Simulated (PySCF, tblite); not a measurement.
# C3H11GeN: geometry, infrared bands and NMR shifts

What infrared bands and NMR shifts should C3H11GeN (`C[CH2][GeH2][NH]C`) show?

Computed with tblite 0.8.0 and PySCF 2.14.0, with density-fitted response routines of our own, on a single molecule in the gas phase. Atoms count from 0, in the outputs and in this text.

**1. The starting structure**

16 atoms, charge 0, multiplicity 1; geometry from: force field or distance geometry start.

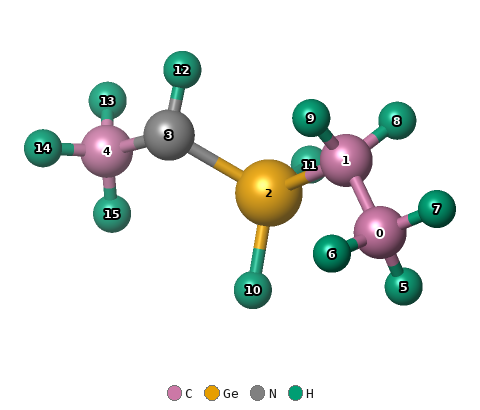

The starting geometry (carbon pink, germanium amber, nitrogen grey, hydrogen teal), atoms numbered.

**2. Optimising the geometry with GFN2-xTB**

The job: settings as JSON, then the geometry in Å.

```
{"job": {"kind": "relax", "xc": "GFN2-xTB", "basis": "xTB"}, "charge": 0, "multiplicity": 1}
C     -2.636000    -0.066500    -0.321100
C     -1.355000    -0.811400    -0.418700
Ge     0.223200     0.314200    -0.509500
N      1.392500    -0.172000     0.813200
C      2.624100     0.556200     0.844400
H     -2.725300     0.778200    -1.054600
H     -2.780900     0.282400     0.716300
H     -3.455200    -0.775200    -0.587600
H     -1.337700    -1.512500    -1.280800
H     -1.273400    -1.454800     0.495400
H     -0.124300     1.824400    -0.408900
H      0.897700     0.025200    -1.862100
H      1.611500    -1.193200     0.708400
H      3.434900    -0.018300     0.333500
H      2.932700     0.666000     1.908500
H      2.563500     1.566300     0.414600
```

Launch:

```sh
> OMP_NUM_THREADS=1 python probes_run.py task.json out
```

One launch serves the whole session: the jobs run in the order shown.

Standard output:

```text
step      E/eV     max force
  0    -458.40418    1.828
  1    -458.55157    0.561
  2    -458.58504    0.465
  3    -458.63514    0.463
  4    -458.65813    0.401
  5    -458.68142    0.356
  6    -458.69916    0.328
  7    -458.71824    0.345
  8    -458.73242    0.319
  9    -458.74168    0.217
 10    -458.74756    0.197
 11    -458.75295    0.215
 12    -458.75836    0.181
 13    -458.76259    0.157
 14    -458.76534    0.120
 15    -458.76753    0.138
 16    -458.76961    0.130
 17    -458.77119    0.092
 18    -458.77227    0.079
 19    -458.77330    0.108
 20    -458.77481    0.162
 21    -458.77679    0.161
 22    -458.77852    0.106
 23    -458.77962    0.088
 24    -458.78061    0.106
 25    -458.78187    0.151
 26    -458.78346    0.136
 27    -458.78504    0.106
 28    -458.78649    0.093
 29    -458.78816    0.115
 30    -458.79039    0.147
 31    -458.79266    0.108
 32    -458.79405    0.100
 33    -458.79493    0.082
 34    -458.79564    0.071
 35    -458.79615    0.063
 36    -458.79673    0.067
 37    -458.79757    0.078
 38    -458.79838    0.066
 39    -458.79918    0.073
 40    -458.79994    0.060
 41    -458.80053    0.058
 42    -458.80094    0.049
 43    -458.80120    0.044
 44    -458.80137    0.037
 45    -458.80149    0.029
 46    -458.80162    0.027
 47    -458.80176    0.033
 48    -458.80192    0.045
 49    -458.80206    0.044
 50    -458.80220    0.034
 51    -458.80233    0.028
 52    -458.80245    0.028
 53    -458.80259    0.041
 54    -458.80273    0.046
 55    -458.80287    0.040
 56    -458.80299    0.026
 57    -458.80309    0.023
 58    -458.80318    0.031
 59    -458.80327    0.033
 60    -458.80334    0.024
 61    -458.80340    0.017
 62    -458.80345    0.018
 63    -458.80351    0.029
 64    -458.80357    0.031
 65    -458.80363    0.020
 66    -458.80368    0.021
 67    -458.80374    0.020
 68    -458.80382    0.033
 69    -458.80392    0.035
 70    -458.80401    0.024
 71    -458.80409    0.023
 72    -458.80417    0.026
 73    -458.80427    0.042
 74    -458.80439    0.041
 75    -458.80449    0.022
 76    -458.80455    0.017
 77    -458.80459    0.017
 78    -458.80463    0.022
 79    -458.80469    0.018
 80    -458.80473    0.011
 81    -458.80475    0.011
 82    -458.80478    0.015
 83    -458.80483    0.019
 84    -458.80492    0.026
 85    -458.80503    0.027
 86    -458.80515    0.025
 87    -458.80526    0.021
 88    -458.80535    0.022
 89    -458.80544    0.023
 90    -458.80552    0.019
 91    -458.80557    0.018
 92    -458.80562    0.018
 93    -458.80568    0.021
 94    -458.80576    0.024
 95    -458.80584    0.019
 96    -458.80591    0.022
 97    -458.80596    0.016
 98    -458.80602    0.024
 99    -458.80612    0.026
100    -458.80626    0.020
101    -458.80641    0.024
102    -458.80661    0.033
103    -458.80682    0.039
104    -458.80714    0.040
105    -458.80753    0.043
106    -458.80789    0.039
107    -458.80811    0.029
108    -458.80807    0.060
109    -458.80830    0.022
110    -458.80836    0.016
111    -458.80841    0.010
112    -458.80844    0.013
113    -458.80848    0.016
114    -458.80858    0.017
115    -458.80870    0.020
116    -458.80888    0.031
117    -458.80912    0.037
118    -458.80944    0.055
119    -458.80986    0.060
120    -458.81043    0.078
121    -458.81126    0.087
122    -458.81219    0.105
123    -458.81315    0.210
124    -458.81570    0.128
125    -458.81888    0.127
126    -458.82091    0.110
127    -458.82100    0.226
128    -458.82304    0.111
129    -458.82400    0.058
130    -458.82476    0.059
131    -458.82532    0.078
132    -458.82569    0.056
133    -458.82613    0.063
134    -458.82649    0.049
135    -458.82699    0.044
136    -458.82747    0.050
137    -458.82794    0.054
138    -458.82812    0.083
139    -458.82862    0.048
140    -458.82889    0.035
141    -458.82922    0.035
142    -458.82952    0.043
143    -458.82983    0.054
144    -458.83009    0.035
145    -458.83025    0.031
146    -458.83030    0.031
147    -458.83038    0.015
148    -458.83042    0.013
149    -458.83044    0.012
150    -458.83046    0.011
151    -458.83048    0.009
```

Along the way: (not every step is listed)

```
step  energy from step 0 (eV)  largest force (eV/Å)
   0                   0.0000                1.8283
   1                  -0.1474                0.5610
   2                  -0.1809                0.4648
   3                  -0.2310                0.4628
   4                  -0.2540                0.4011
   5                  -0.2772                0.3556
   6                  -0.2950                0.3282
   7                  -0.3141                0.3452
   8                  -0.3282                0.3194
  21                  -0.3726                0.1611
  34                  -0.3915                0.0706
  47                  -0.3976                0.0330
  60                  -0.3992                0.0242
  73                  -0.4001                0.0424
  86                  -0.4010                0.0245
  99                  -0.4019                0.0257
 112                  -0.4043                0.0135
 125                  -0.4147                0.1268
 138                  -0.4239                0.0833
 146                  -0.4261                0.0311
 147                  -0.4262                0.0153
 148                  -0.4262                0.0132
 149                  -0.4263                0.0122
 150                  -0.4263                0.0112
 151                  -0.4263                0.0094
```

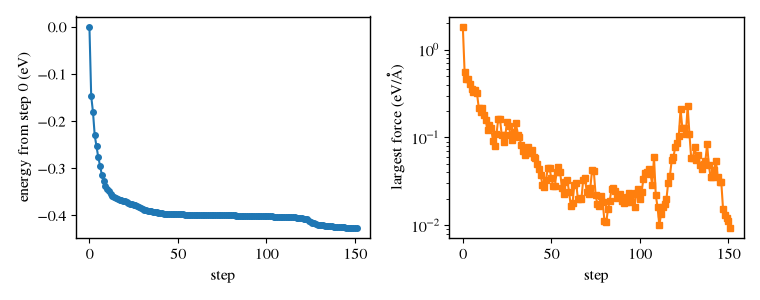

Energy and force, step by step.

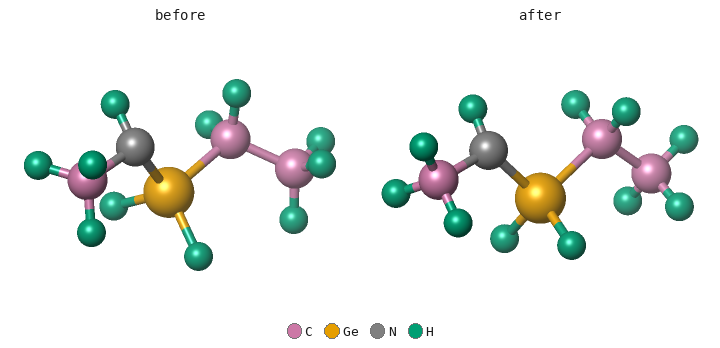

The geometry before (left) and after (right).

Close pairs (by a distance rule), those that changed most:

```
   bond  before (Å)  after (Å)  change (Å)
Ge2–H10       1.553      1.506      -0.046
 N3–H12       1.050      1.011      -0.038
 C1–Ge2       1.941      1.978      +0.038
  C0–C1       1.485      1.523      +0.038
  C0–H5       1.122      1.089      -0.034
  C1–H9       1.121      1.091      -0.030
  C0–H7       1.116      1.089      -0.026
 C4–H14       1.113      1.092      -0.022
```

The final coordinates are the input of the step that follows.

**3. Infrared spectrum with GFN2-xTB**

The job: settings as JSON, then the geometry in Å.

```
{"job": {"kind": "ir", "xc": "GFN2-xTB", "basis": "xTB"}, "charge": 0, "multiplicity": 1}
C     -2.685568    -0.209278    -0.717449
C     -1.420157    -0.741580    -0.058597
Ge     0.128402     0.472737    -0.261384
N      1.518871    -0.245749     0.670574
C      2.807490     0.419045     0.747685
H     -2.526362    -0.052253    -1.782791
H     -2.973153     0.743433    -0.277024
H     -3.511307    -0.908542    -0.593629
H     -1.170672    -1.715959    -0.483191
H     -1.594995    -0.898000     1.007064
H     -0.079505     1.824862     0.369492
H      0.435199     0.748400    -1.729881
H      1.641330    -1.243289     0.558054
H      3.405213     0.318162    -0.165559
H      3.382482     0.016851     1.583983
H      2.635134     1.480105     0.923692
```

Standard output:

```text
mode    cm-1     km/mol
  1      40.2      0.09
  2      77.5      1.39
  3      88.7      0.20
  4     171.4      3.39
  5     209.6      0.61
  6     237.0      0.56
  7     272.1      7.99
  8     422.8     56.43
  9     499.2    126.52
 10     563.0     46.37
 11     580.8     20.68
 12     618.0    178.01
 13     704.5    169.95
 14     734.3     55.86
 15     854.6    208.59
 16     967.9     16.90
 17    1008.1     12.87
 18    1051.7     39.13
 19    1070.4     13.10
 20    1096.3     38.78
 21    1118.4     29.82
 22    1230.8      5.13
 23    1260.0      3.63
 24    1330.7     29.49
 25    1415.0      0.44
 26    1420.3      4.28
 27    1463.4      0.28
 28    1489.3      4.35
 29    1501.0      2.00
 30    1503.7      1.60
 31    1504.3      4.04
 32    1812.8    449.45
 33    1964.1    432.43
 34    2895.7     78.07
 35    2951.2     46.58
 36    2968.1     44.73
 37    2970.8     52.56
 38    3004.7     30.41
 39    3009.6     59.09
 40    3016.5     49.32
 41    3024.6     23.82
 42    3396.4     10.61
```

The strongest bands and the atoms that carry them (share of the mass-weighted mode):

```
cm⁻¹  km/mol                                  atoms
 499   126.5                      H12 41 %, N3 39 %
 618   178.0  H12 31 %, H11 23 %, N3 22 %, Ge2 12 %
 704   169.9            H10 48 %, H11 24 %, N3 11 %
 855   208.6                     H10 52 %, H11 45 %
1813   449.4                               H11 97 %
1964   432.4                               H10 97 %
2896    78.1                               H13 91 %
3010    59.1                                H7 83 %
```

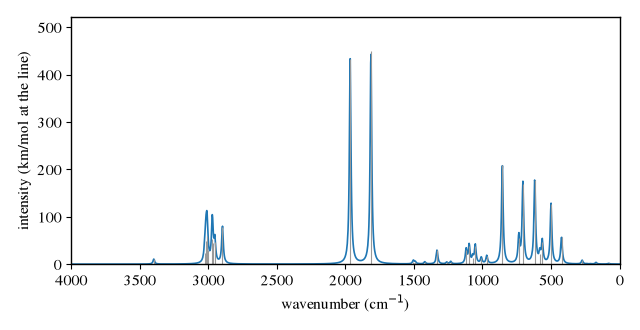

The infrared spectrum from these modes, unscaled. Lines are broadened to a width of 14 cm⁻¹ (Lorentzian).

**4. Shielding tensors: PBE0/pcSseg-1**

Settings changed since step 3:

```diff
@@ -1,2 +1,2 @@
-{"job": {"kind": "ir", "xc": "GFN2-xTB", "basis": "xTB"}, "charge": 0, "multiplicity": 1}
+{"job": {"kind": "nmr", "xc": "PBE0", "basis": "pcSseg-1"}, "charge": 0, "multiplicity": 1}
 C     -2.685568    -0.209278    -0.717449
```

With the program's defaults for keys left out, this is: GIAO PBE0/pcSseg-1 NMR shielding, non-relativistic, gas phase.

Standard output:

```text
coarse grid: 55272 points
cycle   1  E = -2251.8837709707  dE = -4.582e-01  |g| = 9.432e-01  |ddm| = 3.443e+00
cycle   2  E = -2251.8268731435  dE =  5.690e-02  |g| = 1.040e+00  |ddm| = 1.135e+00
cycle   3  E = -2251.9672094072  dE = -1.403e-01  |g| = 1.340e-01  |ddm| = 7.670e-01
cycle   4  E = -2251.9704419601  dE = -3.233e-03  |g| = 5.583e-02  |ddm| = 1.387e-01
cycle   5  E = -2251.9710061890  dE = -5.642e-04  |g| = 7.556e-03  |ddm| = 4.619e-02
cycle   6  E = -2251.9710194761  dE = -1.329e-05  |g| = 2.072e-03  |ddm| = 8.970e-03
cycle   7  E = -2251.9710204423  dE = -9.662e-07  |g| = 5.800e-04  |ddm| = 1.974e-03
final grid: 116752 points
cycle   8  E = -2251.9710031294  dE = -1.636e-09  |g| = 6.882e-04  |ddm| = 1.635e-03
cycle   9  E = -2251.9710030566  dE =  7.284e-08  |g| = 8.976e-04  |ddm| = 1.255e-03
cycle  10  E = -2251.9710032405  dE = -1.839e-07  |g| = 6.249e-05  |ddm| = 7.039e-04
cycle  11  E = -2251.9710032413  dE = -8.567e-10  |g| = 1.489e-05  |ddm| = 6.630e-05
converged SCF energy = -2251.9710032413

GIAO shielding tensors (ppm)
atom      isotropic    diamagn.    paramagn.     s11        s22        s33       span
  0 C      176.350     245.412     -69.063    169.571    170.676    188.802     19.231
  1 C      176.862     251.902     -75.040    164.788    176.167    189.630     24.842
  2 Ge    1381.854    2758.210   -1376.356   1288.240   1310.975   1546.347    258.107
  3 N      257.263     325.761     -68.498    214.504    255.700    301.586     87.081
  4 C      150.906     241.436     -90.529    126.144    139.411    187.164     61.020
  5 H       30.656      29.309       1.347     25.538     29.325     37.104     11.566
  6 H       30.673      29.285       1.387     25.594     29.241     37.183     11.588
  7 H       30.292      27.266       3.026     25.119     27.398     38.358     13.239
  8 H       30.733      32.675      -1.942     25.121     30.240     36.838     11.718
  9 H       30.553      32.503      -1.950     25.061     29.816     36.782     11.721
 10 H       27.416      31.331      -3.914     21.053     23.035     38.161     17.109
 11 H       26.887      30.911      -4.024     20.377     22.352     37.931     17.555
 12 H       32.600      35.719      -3.119     21.618     32.813     43.369     21.752
 13 H       28.848      27.837       1.011     23.411     26.610     36.523     13.112
 14 H       28.691      27.202       1.489     23.333     26.265     36.475     13.142
 15 H       29.223      28.791       0.432     24.792     27.214     35.663     10.870
```

Run time: 38 s. Hardware: 1 thread of Arm Neoverse V1, shared host; peak memory 0.71 GiB.

The references, computed at this level on geometries of the same kind, shield at (ppm): 1H TMS 31.72, 13C TMS 186.9, 15N NH3 267.7, 73Ge GeMe4 1331. Their shielding less the atom's gives the shift. The references are single molecules in the gas phase, so shifts against H2O, NH3, PH3, H3PO4 or CFCl3 are not on the usual liquid scales and can be off by tens of ppm. Atoms listed in one row are averaged.

```
        atoms                              environment  σ (ppm)  δ (ppm)
           C4                methyl carbon bonded to N    150.9     36.0
           C0                            methyl carbon    176.3     10.6
           C1                     sp3 CH2 bonded to Ge    176.9     10.1
     H10, H11   hydrogen on a germanium bonded to C, N    27.15     4.57
H13, H14, H15  hydrogen on a methyl carbon bonded to N    28.92     2.80
   H5, H6, H7              hydrogen on a methyl carbon    30.54     1.18
       H8, H9      hydrogen on an sp3 CH2 bonded to Ge    30.64     1.07
          H12   hydrogen on a nitrogen bonded to C, Ge    32.60    -0.88
          Ge2            germanium bonded to C, N, 2 H     1382      -51
           N3              nitrogen bonded to C, Ge, H    257.3     10.5
```

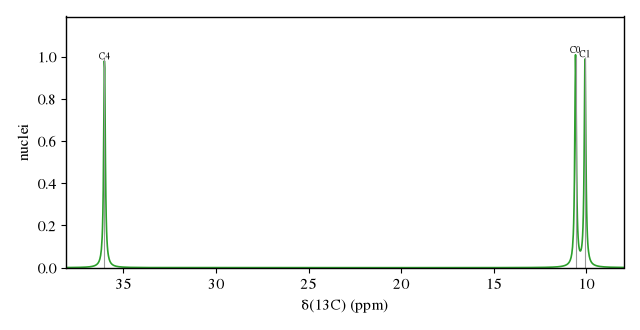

13C lines at the computed shifts, without couplings. Lines are broadened to a width of 0.10 ppm (Lorentzian).

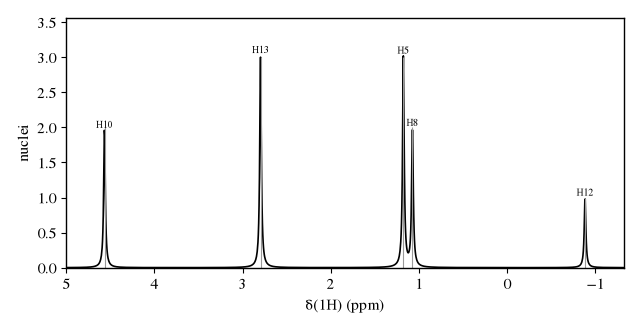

1H lines at the computed shifts, without couplings. Lines are broadened to a width of 0.02 ppm (Lorentzian).

Charges from the same density, by scheme (e):

```
atoms  Mulliken    IAO  Hirshfeld  ESP fit
   C0     -0.27  -0.41      -0.12    -0.15
   C1     -0.54  -0.50      -0.14    -0.09
  Ge2      0.61   0.75       0.37     0.46
   N3     -0.75  -0.64      -0.26    -0.73
   C4     -0.09  -0.30      -0.08     0.00
```

ESP fit charges:

C0 -0.15; C1 -0.09; Ge2 0.46; N3 -0.73; C4 0.00; H5 0.04; H6 0.04; H7 0.05; H8 0.04; H9 0.03; H10 -0.08; H11 -0.12; H12 0.34; H13 0.04; H14 0.05; H15 0.08

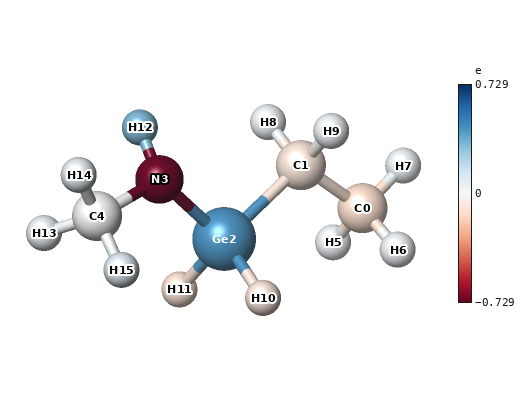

ESP fit charges, as colours on the atoms.

Mayer bond orders: C0–C1 1.04, C1–Ge2 0.96, Ge2–N3 0.90, N3–C4 0.97.

The fields below are evaluated on a grid from the run's orbitals.

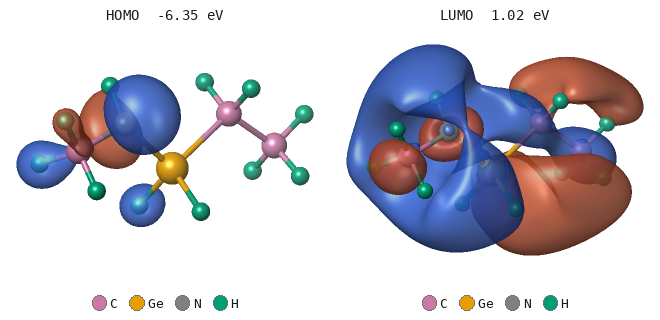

PBE0/pcSseg-1 orbitals near the gap, drawn at the value that encloses 70 % of each; the two colours are the two signs.

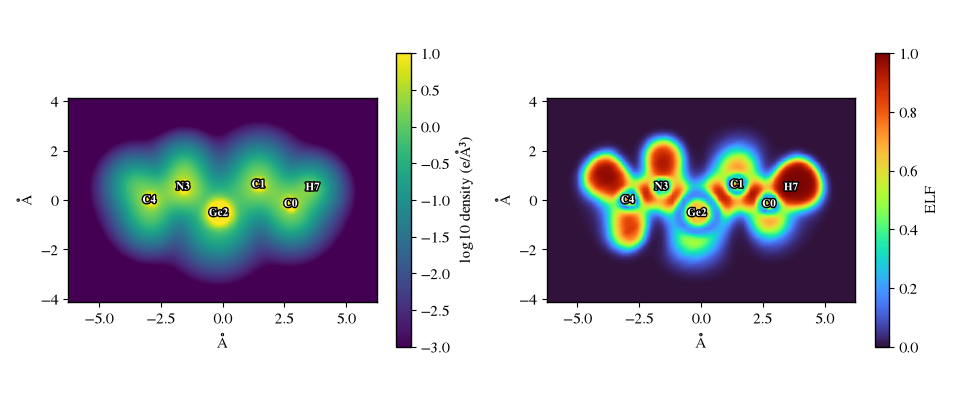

Density (left) and ELF (right) in a plane through or near 6 of the atoms.

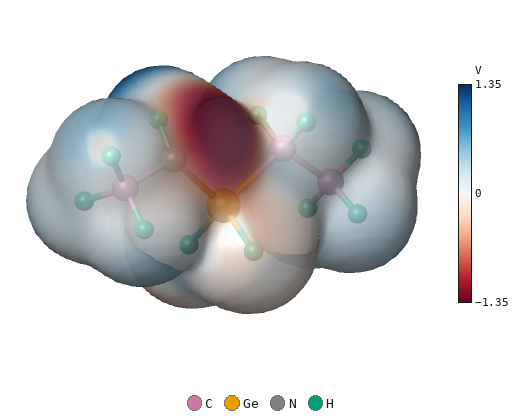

The potential that a unit positive charge feels on the 0.002 e/bohr³ surface, from -1.35 V near N3 to 1.18 V near H12.

**5. Summary of results**

```
                                                              quantity                              value
                             strongest single infrared mode (GFN2-xTB)              1813 cm⁻¹, 449 km/mol
                                          zero-point energy (GFN2-xTB)                      82.2 kcal/mol
                                13C shifts against TMS (PBE0/pcSseg-1)               36.0, 10.6, 10.1 ppm
1H shifts against TMS (PBE0/pcSseg-1, means over atoms taken as alike)  4.57, 2.80, 1.18, 1.07, -0.88 ppm
                             73Ge shifts against GeMe4 (PBE0/pcSseg-1)                            -51 ppm
                                15N shifts against NH3 (PBE0/pcSseg-1)                           10.5 ppm
                                 surface potential, least and greatest                 -1.35 V and 1.18 V
```

What this shows: Relaxing lowered the energy by 0.426 eV in 151 steps; the close pair that moved most is Ge2–H10, from 1.553 to 1.506 Å. All 42 modes are real, so the xTB geometry is a minimum. The strongest single mode, at 1813 cm⁻¹, moves mainly H11. GFN2-xTB is a fitted tight-binding method: band positions and strengths are rough. Its intensities can rank the bands wrongly. C4 (methyl carbon bonded to N) lies farthest downfield among carbon, at 36.0 ppm; pulled downfield by the heteroatom. At PBE0/pcSseg-1: The widest tensor belongs to Ge2: span 258 ppm, with a paramagnetic part of -1376 ppm. Spin-orbit coupling is left out, which matters for shieldings and couplings at and beside the heavy atoms.
